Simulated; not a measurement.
CH8BNO

```xyz
12

B     0.7257   -0.6407    0.7960
O     1.0403    0.6013    1.4484
H     1.7021   -1.3336    0.5594
H    -0.2159   -1.2664    1.2607
H     0.9816    0.3023   -1.1447
N     0.2166   -0.2259   -0.7334
C    -1.0183    0.5644   -0.7727
H     0.4189    0.7977    2.1470
H     0.1204   -1.0804   -1.2735
H    -0.8687    1.4487   -0.1556
H    -1.8221   -0.0319   -0.3427
H    -1.2808    0.8642   -1.7889
```

The reactant side of a reaction path; geometry: PBE0-D4/def2-TZVP.

Theory: RKS PBE0-D4/def2-TZVPP.

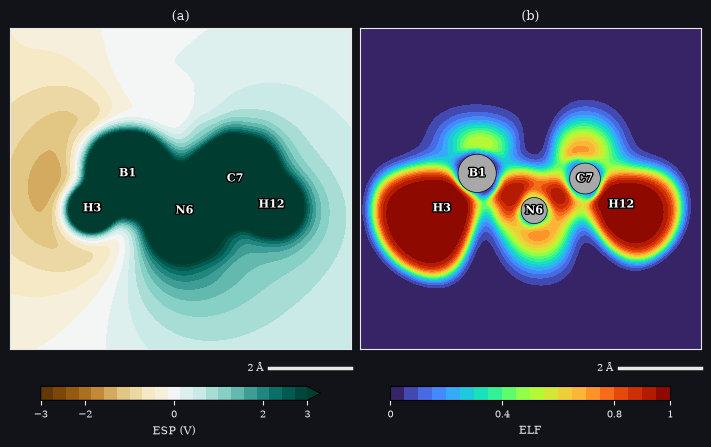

Figure 1. (a) molecular electrostatic potential; (b) ELF on the plane of atoms N6, C7 and H12. Grey discs cover the atomic cores in the ELF map.

**What does the map show?**

The plane passes through B, H, N and C nuclei. C–N (1.47 Å): the ELF peaks at about 0.95 between the atoms; a shared electron pair. B–N (1.66 Å): the ELF peaks at about 0.95 between the atoms (a shared but strongly polarised pair). C–H (1.09 Å): the ELF climbs to about 1 towards the hydrogen, as it does in any bond to H: an ordinary covalent bond to hydrogen. B–H (1.22 Å): the ELF climbs to about 1 towards the hydrogen (a covalent bond by its length). In this plane, outside the dense part of the molecule, the potential is most negative (−1.5 V) near H3.

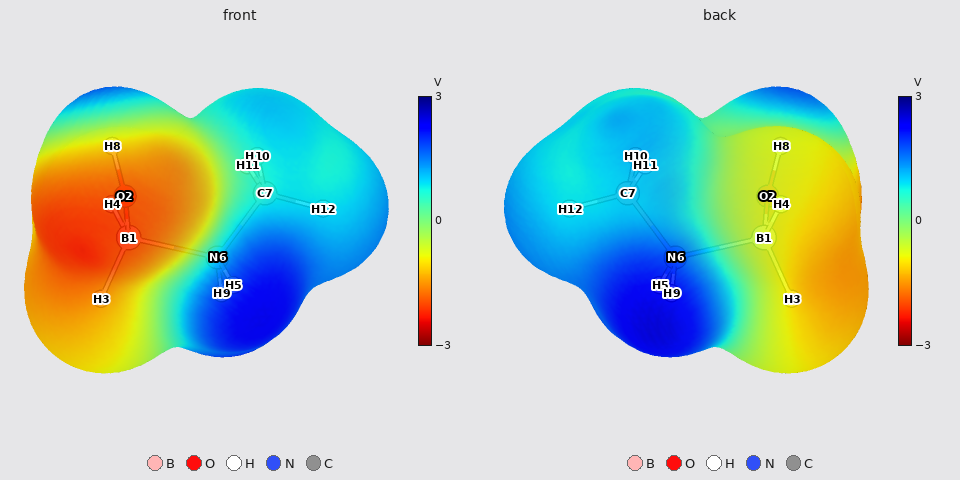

Figure 2. The electrostatic potential painted on the density surface at 0.002 e/bohr³, seen from the front and from behind; red is negative and blue positive.

**Where is the surface potential most negative and most positive?**

The most negative region (about −2.3 V) lies over O2, the most positive (about +2.5 V) over H9. O2 is a likely acceptor of a hydrogen bond.

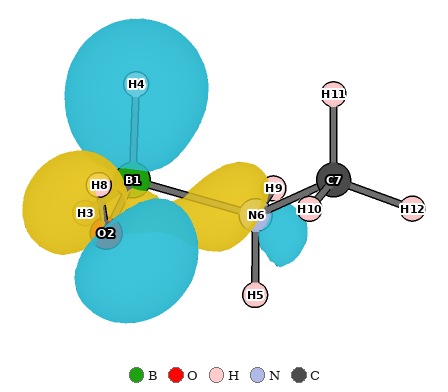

Figure 3. The HOMO−1 at ±0.15 Å⁻³ᐟ² (yellow and cyan are the two phases), seen from one side.

**Where does this orbital lie, and at what energy?**

It lies mainly on O2 (about 45 %), H4 (about 20 %), B1 (about 20 %) and N6 (about 10 %). Its energy is −7.67 eV.

The PBE0-D4/def2-TZVPP run behind this (12 atoms in its input) needed 1.6 s on 4 threads of Arm Neoverse V2. Command: `dft run in.yaml --threads 4 --pin off --events-out ev --progress --plain --max-ram 9574MiB`. The host was shared, so the time is rough. The program was a development build.
